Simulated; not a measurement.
# AlSiNH$_{5}$: molecular dynamics (part 1 of 3)

- system: AlSiNH$_{5}$, multiplicity 2
- method: UHF/6-31G*

It belongs to a series of runs on one base structure; here: dynamics from the highest image of the converged band.

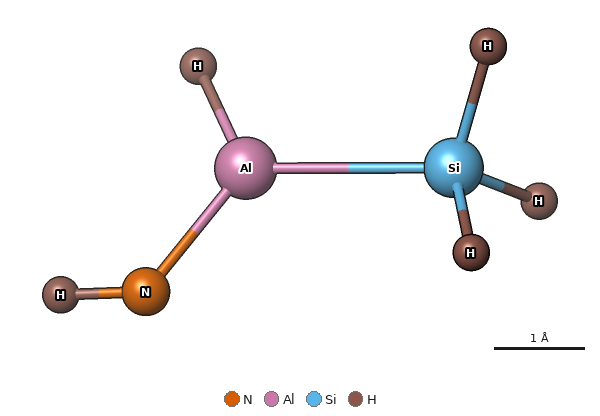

Figure 1. The structure as given in the input (ball-and-stick view, seen at a tilt). Sticks mark near contacts.

Input file
```yaml
crystal:
  periodic: [false, false, false]
  atoms:
    - { symbol: "N", position_ang: [-2.034181, 0.411693, -1.039534] }
    - { symbol: Al, position_ang: [-0.279573, 0.77188, -0.602311] }
    - { symbol: Si, position_ang: [0.895634, -0.815072, 0.88113] }
    - { symbol: H, position_ang: [-2.535788, 1.034511, -1.654296] }
    - { symbol: H, position_ang: [0.443888, 2.065116, -1.181966] }
    - { symbol: H, position_ang: [1.650947, -0.094746, 1.934449] }
    - { symbol: H, position_ang: [1.88198, -1.612268, 0.111897] }
    - { symbol: H, position_ang: [-0.022919, -1.761124, 1.550621] }
magnetization:
  spin_polarized: true
  initial_magnetization: 1
basis:
  gaussian: { orbitals: "6-31G*" }
hamiltonian:
  xc: hf
md:
  timestep: 0.5
  n_steps: 200
  ensemble: nve
  temperature: 100.0
  initial_velocities: maxwell_boltzmann
  seed: 10323
```

Launch command:
```bash
dft run input.yaml --threads 1 --pin off --max-ram 2048MiB --backend cpu --events-out ev --progress --plain --runs-dir out
```

Output
```
Engine: dft, aarch64-unknown-linux-gnu
Functional definition: HF
  exchange = exact_x
  correlation = 0
672 factors; integrals over basis functions are off by at most 4.7e-4 eV
mean field evaluation 1: about -15992.0748 eV, gradient 3.6e1 eV
mean field evaluation 2: about -15992.1109 eV, gradient 3.6e1 eV
mean field evaluation 4: about -16000.9772 eV, gradient 6.2e0 eV
mean field evaluation 8: about -16003.4604 eV, gradient 6.7e-1 eV
mean field evaluation 16: about -16003.4730 eV, gradient 3.2e-2 eV
mean field evaluation 32: about -16003.8466 eV, gradient 1.8e-5 eV
mean field evaluation 64: about -16003.4746 eV, gradient 1.4e-1 eV
mean field evaluation 96: about -16003.4551 eV, gradient 6.1e-1 eV
mean field evaluation 128: about -15998.5452 eV, gradient 4.0e0 eV
mean field evaluation 160: about -15996.0271 eV, gradient 3.7e0 eV
mean field evaluation 192: about -16003.4729 eV, gradient 4.2e-2 eV
mean field evaluation 224: about -16003.4380 eV, gradient 2.2e0 eV
mean field -16003.84655755 eV, -588.1305131930 hartree, gradient 1.8e-5 eV, S^2 0.756517; 6 other end points of the search recorded, 0 dependent functions left out
the calculation of the forces begins
reference -16003.84655755 eV, -588.1305131930 hartree; 20, 19 occupied and 43, 44 virtual orbitals, 672 factors
md step     0: t =     0.00 fs  T =   100.0 K  F+E_penalty+E_count = -16003.84655755 eV  E_kin = 0.077556 eV  conserved = -16003.76900155 eV  (334 SCF iters)
these checks for a lower state are left out or cut short: starts, cluster_reference, orbital_swaps, neighbouring_geometries, increment
672 factors; integrals over basis functions are off by at most 4.7e-4 eV
mean field -16003.84548366 eV, -588.1304737284 hartree, gradient 2.0e-5 eV, S^2 0.756496; 0 other end points of the search recorded, 0 dependent functions left out
the calculation of the forces begins
reference -16003.84548366 eV, -588.1304737284 hartree; 20, 19 occupied and 43, 44 virtual orbitals, 672 factors
md step     1: t =     0.50 fs  T =    98.6 K  F+E_penalty+E_count = -16003.84548366 eV  E_kin = 0.076501 eV  conserved = -16003.76898251 eV  (43 SCF iters)
[... from here on the SCF iterations and repeated set-up lines of each step are left out, up to the last step ...]
md step     2: t =     1.00 fs  T =    94.8 K  F+E_penalty+E_count = -16003.84249987 eV  E_kin = 0.073562 eV  conserved = -16003.76893822 eV  (45 SCF iters)
md step     3: t =     1.50 fs  T =    89.5 K  F+E_penalty+E_count = -16003.83828670 eV  E_kin = 0.069403 eV  conserved = -16003.76888375 eV  (44 SCF iters)
md step     4: t =     2.00 fs  T =    83.6 K  F+E_penalty+E_count = -16003.83368948 eV  E_kin = 0.064853 eV  conserved = -16003.76883626 eV  (43 SCF iters)
md step     5: t =     2.50 fs  T =    78.2 K  F+E_penalty+E_count = -16003.82945231 eV  E_kin = 0.060645 eV  conserved = -16003.76880768 eV  (45 SCF iters)
md step     6: t =     3.00 fs  T =    73.8 K  F+E_penalty+E_count = -16003.82603349 eV  E_kin = 0.057233 eV  conserved = -16003.76880008 eV  (47 SCF iters)
md step     7: t =     3.50 fs  T =    70.6 K  F+E_penalty+E_count = -16003.82357186 eV  E_kin = 0.054765 eV  conserved = -16003.76880658 eV  (47 SCF iters)
md step     8: t =     4.00 fs  T =    68.6 K  F+E_penalty+E_count = -16003.82198627 eV  E_kin = 0.053169 eV  conserved = -16003.76881756 eV  (47 SCF iters)
md step     9: t =     4.50 fs  T =    67.4 K  F+E_penalty+E_count = -16003.82112084 eV  E_kin = 0.052294 eV  conserved = -16003.76882664 eV  (45 SCF iters)
md step    10: t =     5.00 fs  T =    67.1 K  F+E_penalty+E_count = -16003.82084448 eV  E_kin = 0.052011 eV  conserved = -16003.76883298 eV  (46 SCF iters)
md step    11: t =     5.50 fs  T =    67.3 K  F+E_penalty+E_count = -16003.82106237 eV  E_kin = 0.052222 eV  conserved = -16003.76884066 eV  (45 SCF iters)
md step    12: t =     6.00 fs  T =    68.1 K  F+E_penalty+E_count = -16003.82165487 eV  E_kin = 0.052800 eV  conserved = -16003.76885477 eV  (45 SCF iters)
md step    13: t =     6.50 fs  T =    69.0 K  F+E_penalty+E_count = -16003.82239867 eV  E_kin = 0.053521 eV  conserved = -16003.76887788 eV  (47 SCF iters)
md step    14: t =     7.00 fs  T =    69.7 K  F+E_penalty+E_count = -16003.82292707 eV  E_kin = 0.054019 eV  conserved = -16003.76890780 eV  (45 SCF iters)
md step    15: t =     7.50 fs  T =    69.4 K  F+E_penalty+E_count = -16003.82276511 eV  E_kin = 0.053828 eV  conserved = -16003.76893714 eV  (46 SCF iters)
md step    16: t =     8.00 fs  T =    67.7 K  F+E_penalty+E_count = -16003.82144525 eV  E_kin = 0.052489 eV  conserved = -16003.76895579 eV  (45 SCF iters)
md step    17: t =     8.50 fs  T =    64.1 K  F+E_penalty+E_count = -16003.81867193 eV  E_kin = 0.049718 eV  conserved = -16003.76895354 eV  (45 SCF iters)
md step    18: t =     9.00 fs  T =    58.7 K  F+E_penalty+E_count = -16003.81448000 eV  E_kin = 0.045555 eV  conserved = -16003.76892524 eV  (45 SCF iters)
md step    19: t =     9.50 fs  T =    52.1 K  F+E_penalty+E_count = -16003.80931176 eV  E_kin = 0.040437 eV  conserved = -16003.76887499 eV  (45 SCF iters)
md step    20: t =    10.00 fs  T =    45.3 K  F+E_penalty+E_count = -16003.80395179 eV  E_kin = 0.035135 eV  conserved = -16003.76881644 eV  (46 SCF iters)
md step    21: t =    10.50 fs  T =    39.4 K  F+E_penalty+E_count = -16003.79931251 eV  E_kin = 0.030544 eV  conserved = -16003.76876867 eV  (50 SCF iters)
md step    22: t =    11.00 fs  T =    35.3 K  F+E_penalty+E_count = -16003.79613785 eV  E_kin = 0.027390 eV  conserved = -16003.76874789 eV  (45 SCF iters)
md step    23: t =    11.50 fs  T =    33.5 K  F+E_penalty+E_count = -16003.79475341 eV  E_kin = 0.025994 eV  conserved = -16003.76875948 eV  (41 SCF iters)
md step    24: t =    12.00 fs  T =    33.8 K  F+E_penalty+E_count = -16003.79498352 eV  E_kin = 0.026188 eV  conserved = -16003.76879523 eV  (44 SCF iters)
md step    25: t =    12.50 fs  T =    35.4 K  F+E_penalty+E_count = -16003.79627392 eV  E_kin = 0.027435 eV  conserved = -16003.76883848 eV  (46 SCF iters)
md step    26: t =    13.00 fs  T =    37.5 K  F+E_penalty+E_count = -16003.79794801 eV  E_kin = 0.029075 eV  conserved = -16003.76887257 eV  (46 SCF iters)
md step    27: t =    13.50 fs  T =    39.4 K  F+E_penalty+E_count = -16003.79946511 eV  E_kin = 0.030577 eV  conserved = -16003.76888827 eV  (44 SCF iters)
md step    28: t =    14.00 fs  T =    40.8 K  F+E_penalty+E_count = -16003.80056720 eV  E_kin = 0.031681 eV  conserved = -16003.76888615 eV  (46 SCF iters)
md step    29: t =    14.50 fs  T =    41.8 K  F+E_penalty+E_count = -16003.80127448 eV  E_kin = 0.032400 eV  conserved = -16003.76887412 eV  (46 SCF iters)
md step    30: t =    15.00 fs  T =    42.4 K  F+E_penalty+E_count = -16003.80176542 eV  E_kin = 0.032903 eV  conserved = -16003.76886243 eV  (45 SCF iters)
md step    31: t =    15.50 fs  T =    43.0 K  F+E_penalty+E_count = -16003.80221754 eV  E_kin = 0.033359 eV  conserved = -16003.76885897 eV  (45 SCF iters)
md step    32: t =    16.00 fs  T =    43.6 K  F+E_penalty+E_count = -16003.80268506 eV  E_kin = 0.033819 eV  conserved = -16003.76886592 eV  (47 SCF iters)
md step    33: t =    16.50 fs  T =    44.1 K  F+E_penalty+E_count = -16003.80306410 eV  E_kin = 0.034185 eV  conserved = -16003.76887915 eV  (46 SCF iters)
md step    34: t =    17.00 fs  T =    44.2 K  F+E_penalty+E_count = -16003.80315700 eV  E_kin = 0.034267 eV  conserved = -16003.76889004 eV  (47 SCF iters)
md step    35: t =    17.50 fs  T =    43.7 K  F+E_penalty+E_count = -16003.80280660 eV  E_kin = 0.033917 eV  conserved = -16003.76888940 eV  (49 SCF iters)
md step    36: t =    18.00 fs  T =    42.8 K  F+E_penalty+E_count = -16003.80203735 eV  E_kin = 0.033165 eV  conserved = -16003.76887231 eV  (46 SCF iters)
md step    37: t =    18.50 fs  T =    41.6 K  F+E_penalty+E_count = -16003.80112610 eV  E_kin = 0.032284 eV  conserved = -16003.76884239 eV  (49 SCF iters)
md step    38: t =    19.00 fs  T =    40.9 K  F+E_penalty+E_count = -16003.80054423 eV  E_kin = 0.031733 eV  conserved = -16003.76881110 eV  (46 SCF iters)
md step    39: t =    19.50 fs  T =    41.2 K  F+E_penalty+E_count = -16003.80077732 eV  E_kin = 0.031984 eV  conserved = -16003.76879336 eV  (45 SCF iters)
md step    40: t =    20.00 fs  T =    42.9 K  F+E_penalty+E_count = -16003.80209894 eV  E_kin = 0.033300 eV  conserved = -16003.76879897 eV  (50 SCF iters)
md step    41: t =    20.50 fs  T =    45.9 K  F+E_penalty+E_count = -16003.80442181 eV  E_kin = 0.035595 eV  conserved = -16003.76882698 eV  (46 SCF iters)
md step    42: t =    21.00 fs  T =    49.6 K  F+E_penalty+E_count = -16003.80731399 eV  E_kin = 0.038448 eV  conserved = -16003.76886568 eV  (50 SCF iters)
md step    43: t =    21.50 fs  T =    53.2 K  F+E_penalty+E_count = -16003.81017828 eV  E_kin = 0.041279 eV  conserved = -16003.76889892 eV  (45 SCF iters)
md step    44: t =    22.00 fs  T =    56.2 K  F+E_penalty+E_count = -16003.81250039 eV  E_kin = 0.043586 eV  conserved = -16003.76891440 eV  (46 SCF iters)
md step    45: t =    22.50 fs  T =    58.2 K  F+E_penalty+E_count = -16003.81404157 eV  E_kin = 0.045133 eV  conserved = -16003.76890850 eV  (46 SCF iters)
md step    46: t =    23.00 fs  T =    59.3 K  F+E_penalty+E_count = -16003.81489533 eV  E_kin = 0.046008 eV  conserved = -16003.76888688 eV  (47 SCF iters)
md step    47: t =    23.50 fs  T =    60.0 K  F+E_penalty+E_count = -16003.81540043 eV  E_kin = 0.046540 eV  conserved = -16003.76886075 eV  (44 SCF iters)
md step    48: t =    24.00 fs  T =    60.8 K  F+E_penalty+E_count = -16003.81596519 eV  E_kin = 0.047123 eV  conserved = -16003.76884194 eV  (45 SCF iters)
md step    49: t =    24.50 fs  T =    61.9 K  F+E_penalty+E_count = -16003.81688191 eV  E_kin = 0.048044 eV  conserved = -16003.76883833 eV  (47 SCF iters)
md step    50: t =    25.00 fs  T =    63.6 K  F+E_penalty+E_count = -16003.81820293 eV  E_kin = 0.049352 eV  conserved = -16003.76885117 eV  (46 SCF iters)
md step    51: t =    25.50 fs  T =    65.6 K  F+E_penalty+E_count = -16003.81972090 eV  E_kin = 0.050846 eV  conserved = -16003.76887484 eV  (47 SCF iters)
md step    52: t =    26.00 fs  T =    67.3 K  F+E_penalty+E_count = -16003.82105845 eV  E_kin = 0.052159 eV  conserved = -16003.76889898 eV  (45 SCF iters)
md step    53: t =    26.50 fs  T =    68.2 K  F+E_penalty+E_count = -16003.82183240 eV  E_kin = 0.052920 eV  conserved = -16003.76891239 eV  (46 SCF iters)
md step    54: t =    27.00 fs  T =    68.2 K  F+E_penalty+E_count = -16003.82182655 eV  E_kin = 0.052918 eV  conserved = -16003.76890846 eV  (47 SCF iters)
md step    55: t =    27.50 fs  T =    67.3 K  F+E_penalty+E_count = -16003.82109340 eV  E_kin = 0.052205 eV  conserved = -16003.76888868 eV  (48 SCF iters)
md step    56: t =    28.00 fs  T =    65.8 K  F+E_penalty+E_count = -16003.81993142 eV  E_kin = 0.051069 eV  conserved = -16003.76886231 eV  (46 SCF iters)
md step    57: t =    28.50 fs  T =    64.3 K  F+E_penalty+E_count = -16003.81874346 eV  E_kin = 0.049902 eV  conserved = -16003.76884141 eV  (46 SCF iters)
md step    58: t =    29.00 fs  T =    63.2 K  F+E_penalty+E_count = -16003.81785015 eV  E_kin = 0.049016 eV  conserved = -16003.76883454 eV  (45 SCF iters)
md step    59: t =    29.50 fs  T =    62.6 K  F+E_penalty+E_count = -16003.81736070 eV  E_kin = 0.048519 eV  conserved = -16003.76884165 eV  (44 SCF iters)
md step    60: t =    30.00 fs  T =    62.3 K  F+E_penalty+E_count = -16003.81717173 eV  E_kin = 0.048317 eV  conserved = -16003.76885504 eV  (45 SCF iters)
md step    61: t =    30.50 fs  T =    62.2 K  F+E_penalty+E_count = -16003.81708286 eV  E_kin = 0.048218 eV  conserved = -16003.76886486 eV  (50 SCF iters)
md step    62: t =    31.00 fs  T =    62.0 K  F+E_penalty+E_count = -16003.81694788 eV  E_kin = 0.048083 eV  conserved = -16003.76886477 eV  (50 SCF iters)
md step    63: t =    31.50 fs  T =    61.8 K  F+E_penalty+E_count = -16003.81677065 eV  E_kin = 0.047915 eV  conserved = -16003.76885562 eV  (44 SCF iters)
md step    64: t =    32.00 fs  T =    61.7 K  F+E_penalty+E_count = -16003.81669483 eV  E_kin = 0.047851 eV  conserved = -16003.76884395 eV  (42 SCF iters)
md step    65: t =    32.50 fs  T =    62.0 K  F+E_penalty+E_count = -16003.81690325 eV  E_kin = 0.048065 eV  conserved = -16003.76883853 eV  (48 SCF iters)
md step    66: t =    33.00 fs  T =    62.7 K  F+E_penalty+E_count = -16003.81748299 eV  E_kin = 0.048637 eV  conserved = -16003.76884580 eV  (47 SCF iters)
md step    67: t =    33.50 fs  T =    63.8 K  F+E_penalty+E_count = -16003.81832339 eV  E_kin = 0.049456 eV  conserved = -16003.76886703 eV  (48 SCF iters)
md step    68: t =    34.00 fs  T =    64.7 K  F+E_penalty+E_count = -16003.81909459 eV  E_kin = 0.050197 eV  conserved = -16003.76889748 eV  (48 SCF iters)
md step    69: t =    34.50 fs  T =    65.0 K  F+E_penalty+E_count = -16003.81932283 eV  E_kin = 0.050396 eV  conserved = -16003.76892733 eV  (49 SCF iters)
md step    70: t =    35.00 fs  T =    64.0 K  F+E_penalty+E_count = -16003.81854551 eV  E_kin = 0.049601 eV  conserved = -16003.76894468 eV  (48 SCF iters)
md step    71: t =    35.50 fs  T =    61.3 K  F+E_penalty+E_count = -16003.81649758 eV  E_kin = 0.047558 eV  conserved = -16003.76893961 eV  (51 SCF iters)
md step    72: t =    36.00 fs  T =    57.2 K  F+E_penalty+E_count = -16003.81326207 eV  E_kin = 0.044352 eV  conserved = -16003.76890978 eV  (60 SCF iters)
md step    73: t =    36.50 fs  T =    52.2 K  F+E_penalty+E_count = -16003.80931105 eV  E_kin = 0.040450 eV  conserved = -16003.76886138 eV  (48 SCF iters)
md step    74: t =    37.00 fs  T =    47.2 K  F+E_penalty+E_count = -16003.80540367 eV  E_kin = 0.036595 eV  conserved = -16003.76880909 eV  (50 SCF iters)
md step    75: t =    37.50 fs  T =    43.3 K  F+E_penalty+E_count = -16003.80235749 eV  E_kin = 0.033587 eV  conserved = -16003.76877020 eV  (63 SCF iters)
md step    76: t =    38.00 fs  T =    41.3 K  F+E_penalty+E_count = -16003.80078088 eV  E_kin = 0.032024 eV  conserved = -16003.76875712 eV  (52 SCF iters)
md step    77: t =    38.50 fs  T =    41.4 K  F+E_penalty+E_count = -16003.80088140 eV  E_kin = 0.032109 eV  conserved = -16003.76877193 eV  (51 SCF iters)
md step    78: t =    39.00 fs  T =    43.4 K  F+E_penalty+E_count = -16003.80243300 eV  E_kin = 0.033627 eV  conserved = -16003.76880624 eV  (51 SCF iters)
md step    79: t =    39.50 fs  T =    46.5 K  F+E_penalty+E_count = -16003.80490382 eV  E_kin = 0.036058 eV  conserved = -16003.76884624 eV  (51 SCF iters)
md step    80: t =    40.00 fs  T =    50.0 K  F+E_penalty+E_count = -16003.80766916 eV  E_kin = 0.038790 eV  conserved = -16003.76887931 eV  (60 SCF iters)
md step    81: t =    40.50 fs  T =    53.3 K  F+E_penalty+E_count = -16003.81020766 eV  E_kin = 0.041309 eV  conserved = -16003.76889875 eV  (52 SCF iters)
md step    82: t =    41.00 fs  T =    55.8 K  F+E_penalty+E_count = -16003.81220817 eV  E_kin = 0.043304 eV  conserved = -16003.76890458 eV  (50 SCF iters)
md step    83: t =    41.50 fs  T =    57.6 K  F+E_penalty+E_count = -16003.81357209 eV  E_kin = 0.044671 eV  conserved = -16003.76890139 eV  (52 SCF iters)
md step    84: t =    42.00 fs  T =    58.6 K  F+E_penalty+E_count = -16003.81434267 eV  E_kin = 0.045448 eV  conserved = -16003.76889505 eV  (55 SCF iters)
md step    85: t =    42.50 fs  T =    59.0 K  F+E_penalty+E_count = -16003.81461298 eV  E_kin = 0.045723 eV  conserved = -16003.76888978 eV  (49 SCF iters)
md step    86: t =    43.00 fs  T =    58.8 K  F+E_penalty+E_count = -16003.81445984 eV  E_kin = 0.045574 eV  conserved = -16003.76888632 eV  (46 SCF iters)
md step    87: t =    43.50 fs  T =    58.1 K  F+E_penalty+E_count = -16003.81393191 eV  E_kin = 0.045051 eV  conserved = -16003.76888123 eV  (50 SCF iters)
md step    88: t =    44.00 fs  T =    57.0 K  F+E_penalty+E_count = -16003.81309842 eV  E_kin = 0.044228 eV  conserved = -16003.76887019 eV  (50 SCF iters)
md step    89: t =    44.50 fs  T =    55.8 K  F+E_penalty+E_count = -16003.81212819 eV  E_kin = 0.043280 eV  conserved = -16003.76884816 eV  (52 SCF iters)
md step    90: t =    45.00 fs  T =    54.9 K  F+E_penalty+E_count = -16003.81136158 eV  E_kin = 0.042547 eV  conserved = -16003.76881472 eV  (52 SCF iters)
md step    91: t =    45.50 fs  T =    54.8 K  F+E_penalty+E_count = -16003.81131357 eV  E_kin = 0.042537 eV  conserved = -16003.76877627 eV  (56 SCF iters)
md step    92: t =    46.00 fs  T =    56.5 K  F+E_penalty+E_count = -16003.81257346 eV  E_kin = 0.043829 eV  conserved = -16003.76874494 eV  (63 SCF iters)
md step    93: t =    46.50 fs  T =    60.4 K  F+E_penalty+E_count = -16003.81561538 eV  E_kin = 0.046881 eV  conserved = -16003.76873446 eV  (51 SCF iters)
md step    94: t =    47.00 fs  T =    66.8 K  F+E_penalty+E_count = -16003.82059099 eV  E_kin = 0.051838 eV  conserved = -16003.76875290 eV  (48 SCF iters)
md step    95: t =    47.50 fs  T =    75.3 K  F+E_penalty+E_count = -16003.82721002 eV  E_kin = 0.058412 eV  conserved = -16003.76879773 eV  (50 SCF iters)
md step    96: t =    48.00 fs  T =    85.0 K  F+E_penalty+E_count = -16003.83478296 eV  E_kin = 0.065927 eV  conserved = -16003.76885608 eV  (45 SCF iters)
md step    97: t =    48.50 fs  T =    94.8 K  F+E_penalty+E_count = -16003.84242069 eV  E_kin = 0.073510 eV  conserved = -16003.76891037 eV  (59 SCF iters)
md step    98: t =    49.00 fs  T =   103.6 K  F+E_penalty+E_count = -16003.84930618 eV  E_kin = 0.080360 eV  conserved = -16003.76894571 eV  (48 SCF iters)
md step    99: t =    49.50 fs  T =   110.8 K  F+E_penalty+E_count = -16003.85492451 eV  E_kin = 0.085970 eV  conserved = -16003.76895498 eV  (51 SCF iters)
md step   100: t =    50.00 fs  T =   116.3 K  F+E_penalty+E_count = -16003.85917071 eV  E_kin = 0.090231 eV  conserved = -16003.76893986 eV  (48 SCF iters)
md step   101: t =    50.50 fs  T =   120.4 K  F+E_penalty+E_count = -16003.86231935 eV  E_kin = 0.093410 eV  conserved = -16003.76890901 eV  (56 SCF iters)
md step   102: t =    51.00 fs  T =   123.8 K  F+E_penalty+E_count = -16003.86489095 eV  E_kin = 0.096018 eV  conserved = -16003.76887298 eV  (57 SCF iters)
md step   103: t =    51.50 fs  T =   127.2 K  F+E_penalty+E_count = -16003.86747997 eV  E_kin = 0.098639 eV  conserved = -16003.76884116 eV  (60 SCF iters)
md step   104: t =    52.00 fs  T =   131.2 K  F+E_penalty+E_count = -16003.87060149 eV  E_kin = 0.101782 eV  conserved = -16003.76881929 eV  (57 SCF iters)
md step   105: t =    52.50 fs  T =   136.4 K  F+E_penalty+E_count = -16003.87459874 eV  E_kin = 0.105790 eV  conserved = -16003.76880833 eV  (57 SCF iters)
md step   106: t =    53.00 fs  T =   142.9 K  F+E_penalty+E_count = -16003.87962763 eV  E_kin = 0.110822 eV  conserved = -16003.76880521 eV  (58 SCF iters)
```

Cost: the run behind this (8 atoms in its input) took 4.2 min of wall time on one thread of Arm Neoverse V1, with a peak memory of 0.14 GiB. The host was shared with other jobs. The program was a development build.
